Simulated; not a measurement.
C₂H₄ClFO: several calculations on one system

### Relaxation

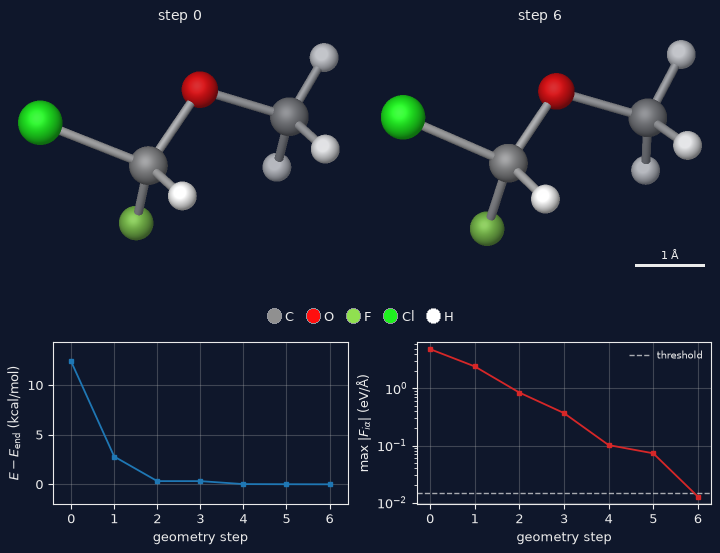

First and last geometry of a relaxation of C₂H₄ClFO, with the history of the run. Style: ball-and-stick. Shown at a tilt.

The run was meant to prepare an end point of a later path (torsion) calculation, from a guessed geometry; whether the relaxed structure still is that end point isn't judged here.

Level of theory: RKS PBE-D4/cc-pVDZ. Set-up: no spin polarisation; force threshold 0.015 eV/Å; at most 40 steps.

### Did the run converge, and what did it change?

It converged. After 6 geometry steps the energy has fallen by 12.4 kcal/mol. Largest force component: 4.9 eV/Å at the start, 0.013 eV/Å at the end. The largest move after the best rigid fit is that of the F atom, 0.16 Å. By element the largest moves are F 0.16 Å, H 0.15 Å, Cl 0.14 Å, O 0.08 Å, C 0.04 Å. Some distances before and after: C–F 1.259 → 1.383 Å, C–H 1.043 → 1.114 Å, C–O 1.428 → 1.368 Å, C–H 1.155 → 1.110 Å. Bond angles that change, for instance: F–C–H 113.5° → 107.3°, O–C–H 105.6° → 111.0°, H–C–H 113.0° → 109.4°.

### Relaxation

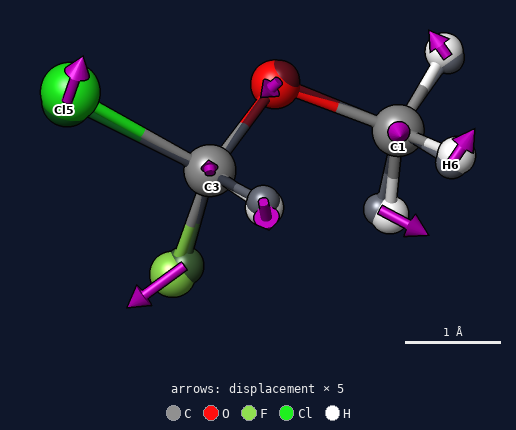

A relaxation of C₂H₄ClFO. The starting structure is drawn faded, the final one solid; purple arrows show the displacements, 5 times their true length. The two geometries are superimposed by the best rigid fit.

Style: ball-and-stick. Shown at a tilt.

The run was meant to prepare an end point of a later path (torsion) calculation, from a guessed geometry; whether the relaxed structure still is that end point isn't judged here.

The calculation used RKS PBE-D4/cc-pVDZ. Settings: no spin polarisation; force threshold 0.015 eV/Å; at most 40 steps.

### Describe the change and its energy.

The F atom moves most after the best rigid fit: 0.15 Å. Largest moves by element: F 0.15 Å, Cl 0.12 Å, H 0.12 Å, C 0.06 Å, O 0.06 Å. Some distances before and after: C–F 1.259 → 1.383 Å, C–H 1.043 → 1.104 Å, C–O 1.428 → 1.368 Å, C–H 1.067 → 1.110 Å. Among the angles between lasting bonds that change: F–C–H 113.5° → 107.3°, O–C–H 105.6° → 111.0°, O–C–H 110.3° → 106.0°. After 7 geometry steps the energy has fallen by 0.531 eV. Largest force component: 3.9 eV/Å at the start, 0.007 eV/Å at the end. Cost: 8.5 s on 2 threads of Intel(R) Xeon(R) Platinum 8488C (Sapphire Rapids) (shared host), peak memory 0.17 GiB.

### Path

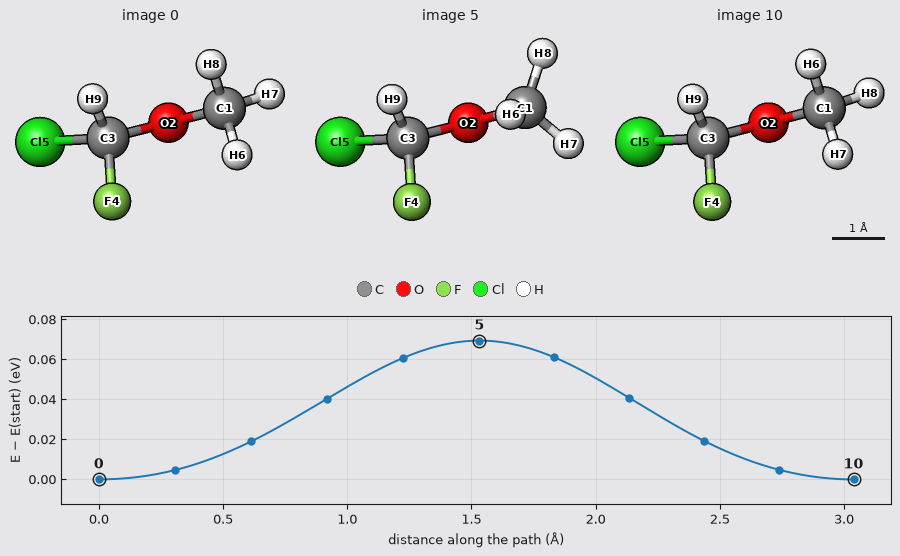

NEB run on C2H4ClFO. Images are numbered from 0 (start) to 10 (end). A ball-and-stick model, seen from a free direction.

These are results of RKS PBE-D4/cc-pVDZ, not measurements.

The input:
```yaml
crystal:
  periodic: [false, false, false]
  atoms:
    - { symbol: C, position_ang: [0.141731, -0.993036, -0.737999] }
    - { symbol: O, position_ang: [0.67375, 0.280975, -0.336082] }
    - { symbol: C, position_ang: [-0.068661, 0.860796, 0.655487] }
    - { symbol: F, position_ang: [-1.30643, 1.262393, 0.185843] }
    - { symbol: Cl, position_ang: [0.832835, 2.308733, 1.230922] }
    - { symbol: H, position_ang: [-0.869238, -0.879535, -1.180775] }
    - { symbol: H, position_ang: [0.841637, -1.390865, -1.493699] }
    - { symbol: H, position_ang: [0.089665, -1.695044, 0.125259] }
    - { symbol: H, position_ang: [-0.246789, 0.199283, 1.533945] }
basis:
  gaussian: { orbitals: cc-pVDZ }
hamiltonian:
  xc: pbe
  dispersion: d4
neb:
  order_check: false
  images: 9
  f_tol: 0.05
  max_iterations: 60
  initial_path: idpp
  final_atoms:
    - { symbol: C, position_ang: [0.17614767, -1.08261945, -0.59136095] }
    - { symbol: O, position_ang: [0.80007715, 0.02324102, 0.08380037] }
    - { symbol: C, position_ang: [-0.11375966, 0.9311393, 0.54359666] }
    - { symbol: F, position_ang: [-0.70998155, 1.61714562, -0.49918874] }
    - { symbol: Cl, position_ang: [0.76849525, 2.10692468, 1.58257343] }
    - { symbol: H, position_ang: [-0.54606511, -1.60358853, 0.07781801] }
    - { symbol: H, position_ang: [-0.34973142, -0.74589518, -1.5085672] }
    - { symbol: H, position_ang: [0.99300071, -1.77516744, -0.86059243] }
    - { symbol: H, position_ang: [-0.92968305, 0.48251999, 1.15482185] }
```

Command:
```bash
dft run input.yaml --threads 2 --pin off --max-ram 3072MiB --backend cpu --events-out ev --progress --plain --runs-dir out
```

**Describe the mechanism and the energy profile.**

The motion is a rotation about the C1–O2 bond by about 120°. No bond forms or breaks between the ends. Among the angles between lasting bonds that change up to the highest image: O2–C1–H7 106.0° → 108.4°, O2–C1–H8 111.0° → 108.9°. The two ends have the same energy, and the highest point, image 5, lies 0.069 eV above the start. The band converged in 4 iterations, with a climbing image at the top. At the top, the vibrational analysis gives one imaginary mode (180i cm⁻¹), as a transition state must have.

Cost: 37 s on 2 threads of Intel(R) Xeon(R) Platinum 8488C (Sapphire Rapids), with other jobs on the host, peak memory 0.15 GiB.
